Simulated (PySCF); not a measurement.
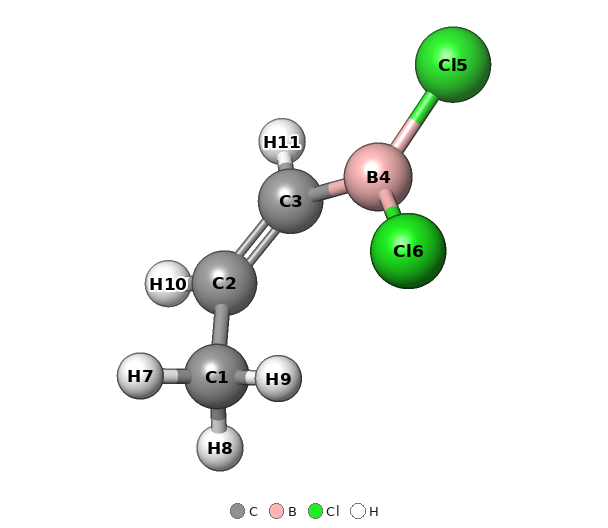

The computed structure is the end point of a GFN2-xTB optimisation. No frequency run is at hand to confirm it as a minimum. Properties computed with B3LYP/pcJ-1 indirect spin-spin coupling, non-relativistic, gas phase (PySCF 2.14.0). Isotopes: 11B, 13C, 1H.

Give the spin–spin coupling constants of these pairs, with the number of bonds between them: C3/B4, C2/B4, B4/H11, C1/B4, B4/H10.

```csv
pair,bonds apart,J (Hz)
"C3, B4",1,92.6
"C2, B4",2,4.0
"B4, H11",2,1.9
"C1, B4",3,3.5
"B4, H10",3,14.0
```

The geometry is semi-empirical. Around B such bond lengths and angles can be off by a tenth of an ångström or more and by several degrees, and values that hang on the shape move with them.

Run time: the B3LYP/pcJ-1 indirect spin-spin coupling run behind this (11 atoms in its input) took 49 s (wall time) on one thread of Arm Neoverse V1, with a peak memory of 0.89 GiB. The host was shared, so the time is rough.
